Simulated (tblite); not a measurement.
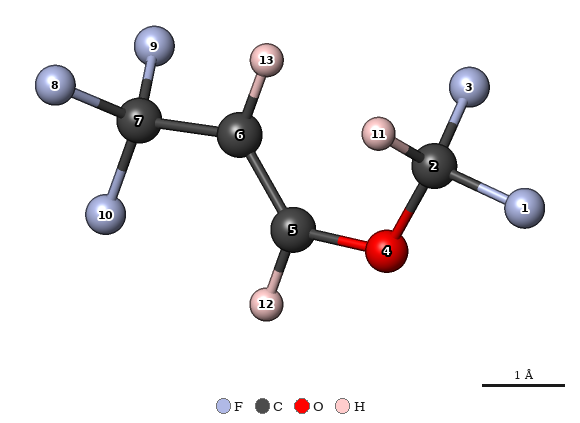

C4H3F5O, before the relaxation. A ball-and-stick model, seen at a tilt.

Level of theory: GFN2-xTB geometry optimisation, gas phase (tblite 0.8.0).

```xyz
13

F     3.5377    0.2781    0.2976
C     2.1809    0.4665    0.2770
F     1.9167    1.2780   -0.7528
O     1.5836   -0.7985    0.0513
C     0.2192   -0.8802    0.0119
C    -0.6945    0.1036    0.0840
C    -2.1629   -0.0997   -0.0012
F    -2.7706    0.3337    1.1356
F    -2.6941    0.5875   -1.0290
F    -2.5109   -1.4040   -0.1608
H     1.8700    0.9137    1.2315
H    -0.0689   -1.9217   -0.1349
H    -0.4105    1.1435    0.2148
```

> Where does the relaxation end?

After 37 geometry steps the energy has fallen by 12.3 kJ/mol. The largest move after the best rigid fit is that of F1, 0.12 Å. By element the largest moves are F 0.12 Å, H 0.08 Å, C 0.06 Å, O 0.05 Å. Some distances before and after: C2–O4 1.417 → 1.366 Å, F1–C2 1.370 → 1.333 Å, C7–F10 1.359 → 1.339 Å, C5–C6 1.345 → 1.327 Å. Among the angles between lasting bonds that change: F3–C2–H11 111.5° → 107.7°, C5–C6–C7 124.7° → 121.1°, C5–C6–H13 122.0° → 125.1°.

History of the run:

```
step  E − E(0), kJ/mol
   0              0.00
   1             -7.68
   2             -9.34
   3            -10.21
   4            -10.70
   5            -11.02
   6            -11.30
   7            -11.49
   8            -11.61
   9            -11.69
  10            -11.75
  11            -11.79
  13            -11.91
  14            -11.96
  16            -12.03
  17            -12.05
  19            -12.07
  20            -12.08
  21            -12.09
  23            -12.11
  24            -12.12
  26            -12.14
  27            -12.15
  28            -12.16
  30            -12.20
  31            -12.22
  33            -12.25
  34            -12.25
  36            -12.26
  37            -12.27
```

The structure at the end:

```xyz
13

F     3.4707    0.2057    0.3651
C     2.1598    0.4280    0.2729
F     1.9802    1.3038   -0.7391
O     1.5623   -0.7724    0.0143
C     0.2137   -0.8501   -0.0202
C    -0.6608    0.1449    0.0642
C    -2.1321   -0.1134    0.0196
F    -2.7414    0.3025    1.1441
F    -2.7261    0.5392   -0.9902
F    -2.4416   -1.4081   -0.1230
H     1.8092    0.9125    1.2046
H    -0.0917   -1.8814   -0.1389
H    -0.4065    1.1892    0.1517
```

After the run, drawn alike:

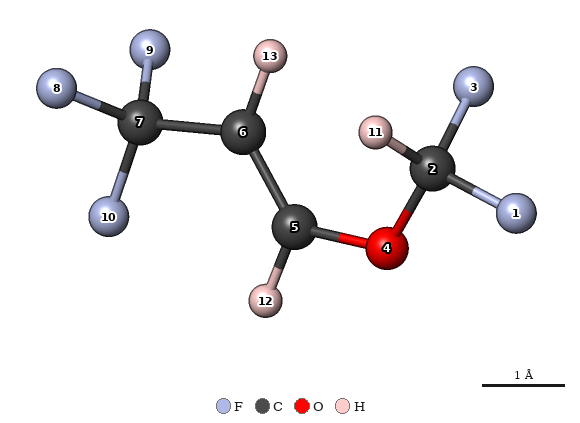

The GFN2-xTB geometry optimisation behind this (13 atoms in its input) took 0.34 s (wall time) on one thread of Arm Neoverse N1, with a peak memory of 0.18 GiB. The host was shared with other jobs.
